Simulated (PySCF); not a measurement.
**C$_{4}$H$_{11}$OPS: density, localisation and related maps**

```yaml
atoms:
  - { symbol: C, position_ang: [-2.7516, -0.1688, -0.7762] }
  - { symbol: C, position_ang: [-1.4264, -0.7594, -0.3164] }
  - { symbol: P, position_ang: [-0.3753, 0.6017, 0.2998] }
  - { symbol: O, position_ang: [-0.1408, 1.6807, -0.6624] }
  - { symbol: C, position_ang: [1.1550, -0.1795, 0.9562] }
  - { symbol: S, position_ang: [1.9700, -1.0786, -0.4023] }
  - { symbol: C, position_ang: [2.7619, 0.3083, -1.2595] }
  - { symbol: H, position_ang: [-3.3836, -0.9317, -1.2262] }
  - { symbol: H, position_ang: [-3.2832, 0.2730, 0.0662] }
  - { symbol: H, position_ang: [-2.5696, 0.6145, -1.5103] }
  - { symbol: H, position_ang: [-0.8934, -1.2193, -1.1544] }
  - { symbol: H, position_ang: [-1.5673, -1.5106, 0.4613] }
  - { symbol: H, position_ang: [-1.0218, 1.0311, 1.4651] }
  - { symbol: H, position_ang: [0.9250, -0.9099, 1.7292] }
  - { symbol: H, position_ang: [1.8406, 0.5746, 1.3454] }
  - { symbol: H, position_ang: [3.2030, -0.1000, -2.1628] }
  - { symbol: H, position_ang: [3.5361, 0.7280, -0.6223] }
  - { symbol: H, position_ang: [2.0126, 1.0523, -1.5067] }
```

Geometry: GFN2-xTB.

Computed with PBE0/pcSseg-1, SCF density, gas phase, non-relativistic in PySCF.

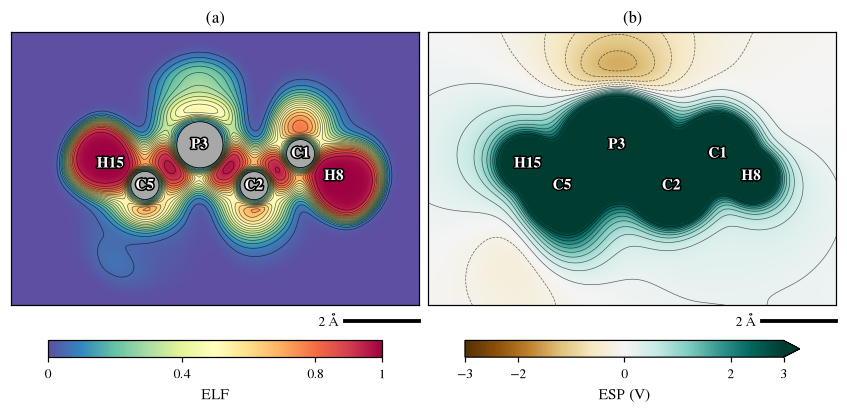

Figure 1. (a) ELF; (b) molecular electrostatic potential on the plane of atoms P3, C5 and H15. Grey discs cover the atomic cores in the ELF map.

### Interpret the plot.

The section cuts through C, P and H sites. C–C (1.52 Å): the ELF peaks at about 0.95 between the atoms; a covalent bond. C–P (1.83 Å): the ELF peaks at about 0.95 between the atoms, as expected for a shared electron pair. C–H (1.09 Å): the ELF climbs to about 1 towards the hydrogen, as it does in any bond to H: an ordinary covalent bond to hydrogen. In this plane, outside the dense part of the molecule, the potential is most negative (−1.4 V) near O4, which lies off the plane.

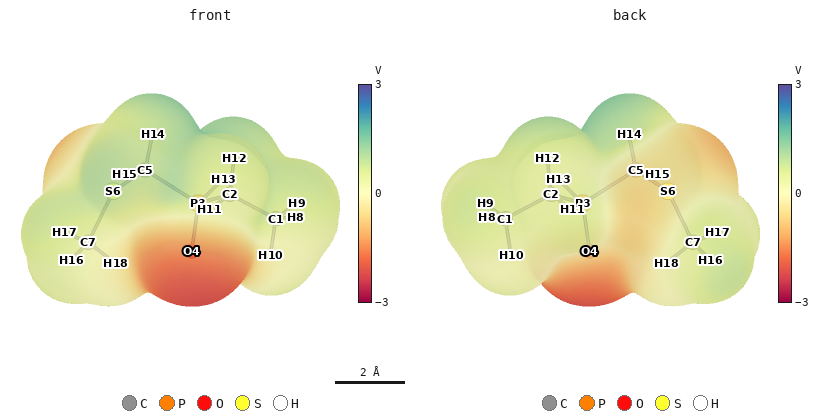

Figure 2. The electrostatic potential painted on the density surface at 0.002 e/bohr³, seen from the front and from behind; red is negative and blue positive.

### Where is the surface potential most negative and most positive?

The most negative region (about −2.2 V) lies over O4, the most positive (about +1.4 V) over P3, C5, H12 and H14. O4 is a likely acceptor of a hydrogen bond.

### How polar is the molecule by this calculation?

Its dipole moment is 2.56 D.

Run time: the PBE0/pcSseg-1 NMR shielding run behind this (18 atoms in its input) needed 38 s of wall time on one thread of Arm Neoverse V1, with a peak memory of 0.84 GiB. The host was shared, so the time is rough.
